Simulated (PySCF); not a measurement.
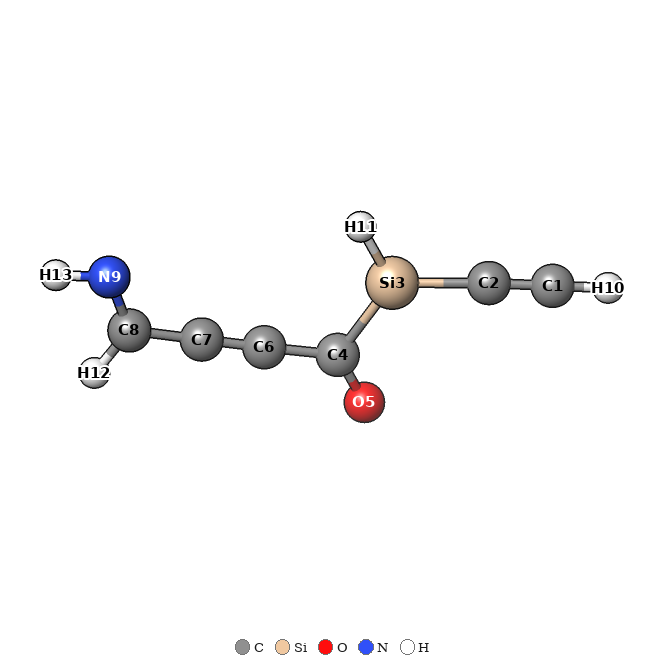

The species is neutral and a spin doublet. The geometry was computed by an optimisation with GFN2-xTB. No frequency run is at hand to confirm it as a minimum. Computed with UKS B3LYP, pcH-1 on C H N O Si, non-relativistic (PySCF 2.14.0). Fermi-contact and spin-dipolar terms alone, no spin-orbit part.

Question: Which nucleus has the largest dipolar (anisotropic) hyperfine coupling?

Answer: 29Si at Si3: principal values −150.6, 74.7, 75.9 MHz.

List the isotropic and dipolar parts for the nuclei with the largest dipolar parts, one of each equivalent set.

| atom | isotope | a_iso (MHz) | dipolar part (MHz) |
| --- | --- | --- | --- |
| Si3 | 29Si | −126.1 | −150.6, 74.7, 75.9 |
| O5 | 17O | −14.4 | −68.8, 32.8, 36.0 |
| C1 | 13C | 14.5 | −15.6, −11.4, 26.9 |
| H11 | 1H | −39.8 | −9.7, 3.0, 6.7 |
| H10 | 1H | −14.6 | −7.0, −1.0, 8.0 |
| C2 | 13C | −26.9 | −8.0, 0.4, 7.6 |
| C7 | 13C | 4.0 | −4.3, −3.5, 7.8 |
| C4 | 13C | −27.6 | −2.5, −1.7, 4.2 |

The geometry is semi-empirical. Around Si such bond lengths and angles can be off by a tenth of an ångström or more and by several degrees, and values that hang on the shape move with them.

Cost: the PySCF run behind this (13 atoms in its input) took 91 s (wall time) on one thread of Arm Neoverse V1, with a peak memory of 1.1 GiB. The host was shared with other jobs.
